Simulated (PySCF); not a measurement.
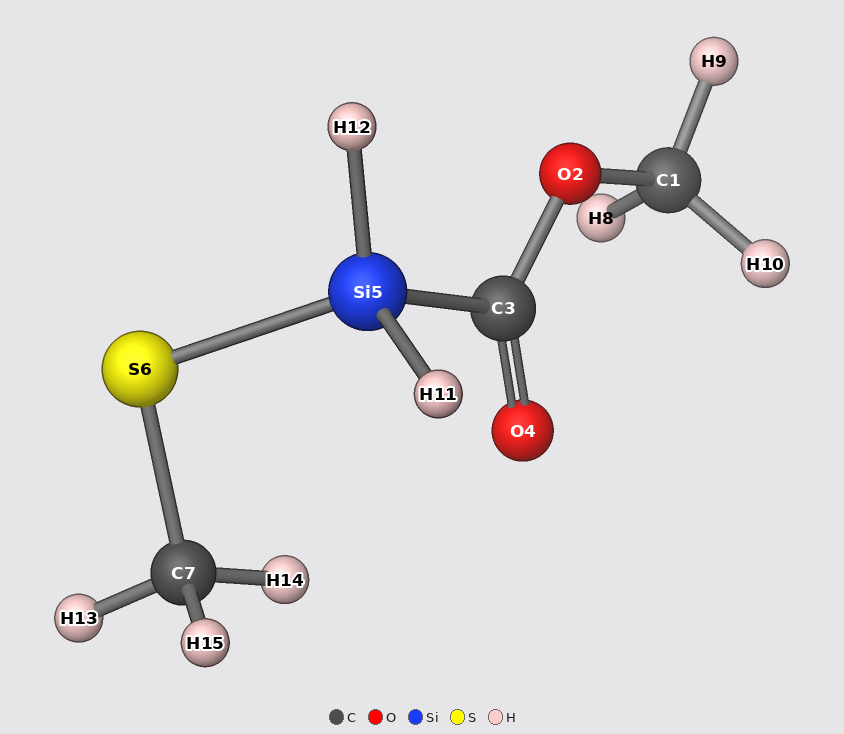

Computed geometry: PBE0-D3(BJ)/def2-SVP optimisation. No frequency run is at hand to confirm it as a minimum. Method: B3LYP/pcJ-1 indirect spin-spin coupling, non-relativistic, gas phase (PySCF 2.14.0). Isotopes: 13C, 1H, 17O, 33S, 29Si.

Give the spin–spin coupling constants of these pairs, with the number of bonds between them: C3/Si5, Si5/S6, Si5/H12, Si5/H11, O2/Si5, O4/Si5, Si5/C7, C1/Si5, Si5/H13, Si5/H15, Si5/H14.

| pair | bonds apart | J (Hz) |
| --- | --- | --- |
| C3, Si5 | 1 | −100.2 |
| Si5, S6 | 1 | 31.3 |
| Si5, H12 | 1 | −241.6 |
| Si5, H11 | 1 | −239.1 |
| O2, Si5 | 2 | 35.6 |
| O4, Si5 | 2 | 6.4 |
| Si5, C7 | 2 | 2.3 |
| C1, Si5 | 3 | −2.6 |
| Si5, H13 | 3 | −12.6 |
| Si5, H15 | 3 | −1.5 |
| Si5, H14 | 3 | −4.3 |

Run time: the B3LYP/pcJ-1 indirect spin-spin coupling run behind this (15 atoms in its input) took 78 s (wall time) on one thread of Arm Neoverse V2, with a peak memory of 1.1 GiB. The host was shared with other jobs, which can slow a run.
